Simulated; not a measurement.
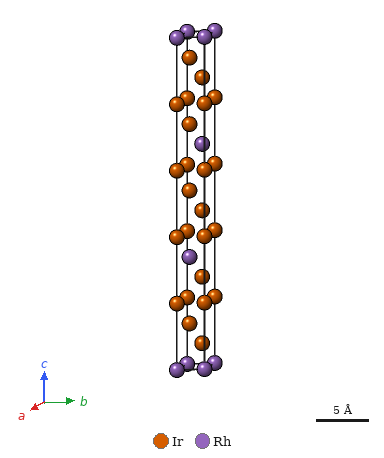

Crystal structure, spheres-only style, seen slightly off an axis. The wireframe shows the conventional unit cell.

Ir4Rh, space group R-3m (No. 166), a = 2.731 Å, b = 2.731 Å, c = 33.448 Å, α = 90.00°, β = 90.00°, γ = 120.00°. It derives from a structure type filled with these elements by a generator (whether the compound takes this form wasn't checked). Earlier steps of the study, as a rule a relaxation of our own, may have changed the cell and positions, so they can lie some per cent off the listed ones. The program was used for an electronic-structure calculation on it.

This one geometry was computed with an electronic-structure code (DFT, plane waves, PAW) at three levels of theory: PBE, PBEsol and r2SCAN.

### Which level gives the highest pressure at this volume, and what does that say about its equilibrium volume?

Highest: PBE (0.0 GPa), which points to the largest equilibrium volume. Lowest, with the smallest volume: PBEsol (-11.1 GPa). Levels within 0.5 GPa of each other can't be told apart.

### How does the band gap change with the level of theory?

All levels give a metal.

### Collect the results in a table.

| level | cutoff (eV) | k-mesh of the run's cell | gap (eV) | pressure (GPa) |
| --- | --- | --- | --- | --- |
| PBE | 420 | 18×18×18 | metal | 0.0 |
| PBEsol | 420 | 18×18×18 | metal | -11.1 |
| r2SCAN | 500 | 18×18×18 | metal | -7.1 |

Gaps are taken on the k-mesh, the band path or extra points of each run.

Wall-clock times with 5 atoms in the input: PBE single point, 6.1 min; PBEsol single point, 6.6 min; r2SCAN single point, 11 min. They ran on one thread of Arm Neoverse V1. Launch command: `dft run input.yaml --threads 1 --pin off --max-ram 3072MiB --backend cpu --events-out ev --progress --plain --runs-dir out`. The times give a sense of scale, and aren't a controlled comparison. The hosts were shared with other jobs. The program was a development build.
